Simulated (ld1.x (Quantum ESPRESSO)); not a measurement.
# Scandium: generating and testing an RRKJ potential

Do these settings give a usable potential? It is generated, then checked for transferability, scattering, ghosts and hardness.

The numbers are computed with ld1.x (Quantum ESPRESSO) 7.5 (PBE, scalar-relativistic, spin-unpolarised reference atom).

## Step 1: The atom and the settings

The settings as typed:

```
element                        : scandium (Sc, Z = 21)
type                           : norm-conserving RRKJ (Kleinman–Bylander form)
frozen core                    : [Ne] 3s2
valence charge                 : 9
reference configuration        : 3p6 3d1 4s1.5 4p0.5
partial waves                  : 3p (bound): rc 1.65 bohr; 3d (bound): rc 1.30 bohr; 4s (bound): rc 2.40 bohr
occupied shells without a wave : 4p
local potential                : the s channel
core correction                : Bessel-smoothed model core, default radius (core density twice the valence density)
```

An earlier all-electron run gives the scale for the radii.

All-electron outer shells of the reference configuration (PBE, scalar-relativistic, ld1.x):

```json
{"shell": "2p", "level (eV)": "-388.91", "outermost node (bohr)": "–", "outermost maximum (bohr)": "0.23"}
{"shell": "3s", "level (eV)": "-55.70", "outermost node (bohr)": "0.42", "outermost maximum (bohr)": "0.92"}
{"shell": "3p", "level (eV)": "-34.28", "outermost node (bohr)": "0.39", "outermost maximum (bohr)": "0.97"}
{"shell": "4s", "level (eV)": "-4.54", "outermost node (bohr)": "1.33", "outermost maximum (bohr)": "3.10"}
{"shell": "3d", "level (eV)": "-3.81", "outermost node (bohr)": "–", "outermost maximum (bohr)": "1.10"}
{"shell": "4p", "level (eV)": "-1.76", "outermost node (bohr)": "1.49", "outermost maximum (bohr)": "3.98"}
```

## Step 2: Generating the potential

File Sc.in:

```
 &input
   title='Sc', zed=21., rel=1, dft='PBE', iswitch=3,
   config='[Ar] 3d1 4s1.5 4p0.5',
   nld=3, rlderiv=2.60, eminld=-5.0, emaxld=5.0, deld=0.02
 /
 &inputp
   pseudotype=2, tm=.false., rho0=0.01, lloc=0,
   nlcc=.true., new_core_ps=.true.,
   file_pseudopw='Sc.UPF', file_wfcaegen='ae.wfc', file_wfcncgen='nc.wfc', file_beta='beta', file_chi='chi'
 /
3
3P  2  1   6.00   0.00  1.65  1.65  0.0
3D  3  2   1.00   0.00  1.30  1.30  0.0
4S  1  0   1.50   0.00  2.40  2.40  0.0
 &test
   configts(1)='3p6 3d1 4s1.5 4p0.5'
 /
```

On the command line:

```sh
$ ld1.x < Sc.in > Sc.out
```

What the program wrote to Sc.out (without the banner and most projector matrices):

```text
     Program LD1 v.7.5
     --------------------------- All-electron run ----------------------------

     Sc
     scalar relativistic calculation

     atomic number is 21.00
     dft =PBE   lsd =0 sic =0 latt =0  beta=0.20 tr2=1.0E-14
     Exchange-correlation= PBE
                           (   1   4   3   4   0   0   0)
     mesh =1173 r(mesh) = 100.03074 a.u. xmin = -7.00 dx = 0.01250
     1 Ry =  13.60569312 eV, c = 137.03599908

     n l     nl                  e(Ry)          e(Ha)          e(eV)
     1 0     1S 1( 2.00)      -323.2428      -161.6214     -4397.9429
     2 0     2S 1( 2.00)       -34.9103       -17.4552      -474.9793
     2 1     2P 1( 6.00)       -28.5844       -14.2922      -388.9112
     3 0     3S 1( 2.00)        -4.0936        -2.0468       -55.6969
     3 1     3P 1( 6.00)        -2.5195        -1.2598       -34.2800
     3 2     3D 1( 1.00)        -0.2803        -0.1402        -3.8140
     4 0     4S 1( 1.50)        -0.3340        -0.1670        -4.5445
     4 1     4P 1( 0.50)        -0.1297        -0.0648        -1.7642

     final scf error:  1.7E-15 reached in  26 iterations

     Etot =   -1528.013941 Ry,    -764.006970 Ha,  -20789.688764 eV

     Ekin =    1539.621182 Ry,     769.810591 Ha,   20947.613325 eV
     Encl =   -3628.869048 Ry,   -1814.434524 Ha,  -49373.278651 eV
     Eh   =     638.943196 Ry,     319.471598 Ha,    8693.265053 eV
     Exc  =     -77.709271 Ry,     -38.854635 Ha,   -1057.288491 eV

     normalization and overlap integrals

     s(1S/1S) =  1.000000  <r> =   0.0730  <r2> =    0.0072  r(max) =   0.0476
     s(2S/2S) =  1.000000  <r> =   0.3435  <r2> =    0.1396  r(max) =   0.2845
     s(2P/2P) =  1.000000  <r> =   0.3077  <r2> =    0.1170  r(max) =   0.2329
     s(3S/3S) =  1.000000  <r> =   1.0747  <r2> =    1.3326  r(max) =   0.9213
     s(3P/3P) =  1.000000  <r> =   1.1679  <r2> =    1.6082  r(max) =   0.9685
     s(3D/3D) =  1.000000  <r> =   1.8280  <r2> =    4.5690  r(max) =   1.0974
     s(4S/4S) =  1.000000  <r> =   3.6826  <r2> =   15.5893  r(max) =   3.0971
     s(4P/4P) =  1.000000  <r> =   4.9672  <r2> =   28.8733  r(max) =   3.9768

     ------------------------ End of All-electron run ------------------------

     --------------------- Generating NC pseudopotential ---------------------

      Generating local pot.: lloc=0, matching radius rcloc =   2.4000

      Computing core charge for nlcc:

       r > 0.59 : true rho core
      Core charge pseudized with two Bessel functions
      Integrated core pseudo-charge :   7.52

      Wfc   3P  rcut= 1.658  Estimated cut-off energy=       65.88 Ry
      This function has    0 nodes for 0 < r <    1.658

      Wfc   3D  rcut= 1.291  Estimated cut-off energy=      138.33 Ry
      This function has    0 nodes for 0 < r <    1.291

     ------------------- End of pseudopotential generation -------------------

     [... the all-electron block is printed once more ...]


     Computing logarithmic derivative in   2.61626
     Computing logarithmic derivative in   2.61626
     Computing the partial wave expansion
       no projector for channel:   0
     R is outside the sphere for l=    1 j= 0.00
     R is outside the sphere for l=    2 j= 0.00

     ---------------------- Testing the pseudopotential ----------------------

     Sc
     scalar relativistic calculation

     atomic number is 21.00   valence charge is  9.00
     dft =PBE   lsd =0 sic =0 latt =0  beta=0.20 tr2=1.0E-14
     mesh =1173 r(mesh) = 100.03074 xmin = -7.00 dx = 0.01250

     n l     nl             e AE (Ry)        e PS (Ry)    De AE-PS (Ry)
     2 1     3P   1( 6.00)       -2.51953       -2.51953       -0.00000
     3 2     3D   1( 1.00)       -0.28033       -0.28033        0.00000
     1 0     4S   1( 1.50)       -0.33401       -0.33401       -0.00000
     3 1     4P   1( 0.50)       -0.12967       -0.09939       -0.03028  !

     eps = 3.1E-15  iter = 16

     Etot =   -1528.013941 Ry,    -764.006970 Ha,  -20789.688764 eV
     Etotps =   -77.206300 Ry,     -38.603150 Ha,   -1050.445232 eV

     Ekin =      30.795857 Ry,      15.397929 Ha,     418.998985 eV
     Encl =     -75.519072 Ry,     -37.759536 Ha,   -1027.489323 eV
     Ehrt =      44.376763 Ry,      22.188381 Ha,     603.776613 eV
     Ecxc =     -29.273685 Ry,     -14.636843 Ha,    -398.288777 eV
     (Ecc =     -18.560445 Ry,      -9.280223 Ha,    -252.527720 eV)
     Epseu=     -47.586163 Ry,     -23.793081 Ha,    -647.442729 eV

     ---------------------- End of pseudopotential test ----------------------
```

Wall time 1.4 s (1 thread, shared host). (Generation and the later configuration tests together.)

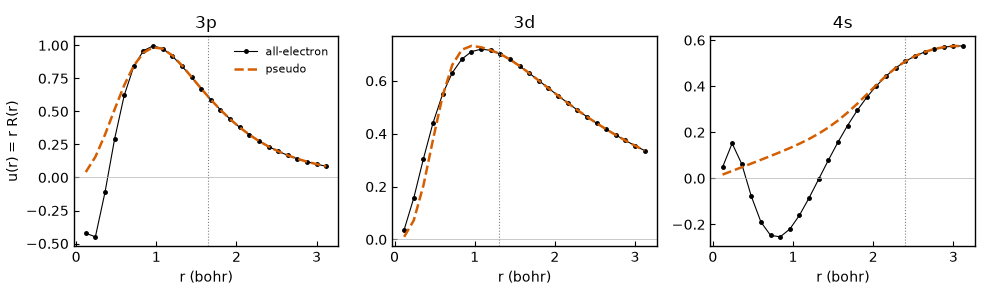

Bound waves of the atom and their pseudo partners (3p, 3d, 4s), with the matching radii dotted. The curves join 26 sampled radii, too few to resolve the innermost nodes.

(Continued in part 2 of 2.)
